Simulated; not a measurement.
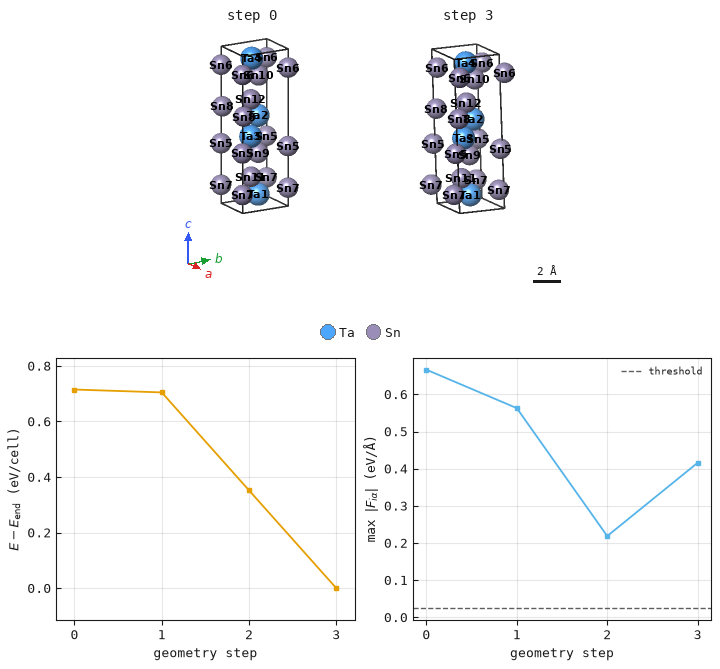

First and last geometry of a relaxation of crystalline TaSn2 (a generated structure, set up in P1) (coarse preliminary run), with the history of the run. A spheres-only model of the cell of the calculation, seen slightly off an axis.

These are results of DFT PBE, scalar-relativistic, plane waves, PAW, not measurements. Settings: plane-wave cutoff 420 eV; k-point mesh 6 × 6 × 2; occupations gaussian; smearing width 0.2 eV; no spin polarisation; cell and atoms relaxed; force threshold 0.025 eV/Å; at most 60 steps.

**What do the curves and the structures tell?**

The run was cut off at its time limit before the relaxation converged, so the last structure is only a point on the way. The energy falls by 0.715 eV per cell of the calculation in 3 geometry steps. Largest force component: 0.67 eV/Å at the start, 0.42 eV/Å at the end. The pressure goes from −0.37 to −0.08 GPa. The largest move relative to the cell is that of Sn11, 0.43 Å roughly along [−3 −2 0]. Largest moves by element: Sn 0.43 Å, Ta 0.29 Å. The drawn cell changes at constant volume: a 5.076 → 5.195 Å (+2.3 %), b 5.131 → 5.107 Å (−0.5 %), c 11.907 → 11.723 Å (−1.5 %), α 90.8° → 94.9°, β 89.7° → 89.3°, γ 120.0° → 119.9°. Among the contacts that change: Ta1–Sn6 3.524 → 2.963 Å, Ta1–Ta4 3.245 → 3.798 Å, Ta4–Sn7 3.493 → 2.992 Å, Ta2–Ta3 3.123 → 3.587 Å. The space group stays P1 (No. 1). The run took 9.6 min on 1 thread of Arm Neoverse V1, with other jobs on the host, peak memory 0.97 GiB.

| step | E − E(0), meV/atom | largest force component, eV/Å | pressure, GPa | volume, Å³/atom |
| --- | --- | --- | --- | --- |
| 0 | 0.00 | 0.6664 | -0.37 | 22.373 |
| 1 | -0.86 | 0.5628 | 1.49 | 21.911 |
| 2 | -30.24 | 0.2187 | -0.27 | 22.273 |
| 3 | -59.58 | 0.4159 | -0.08 | 22.369 |
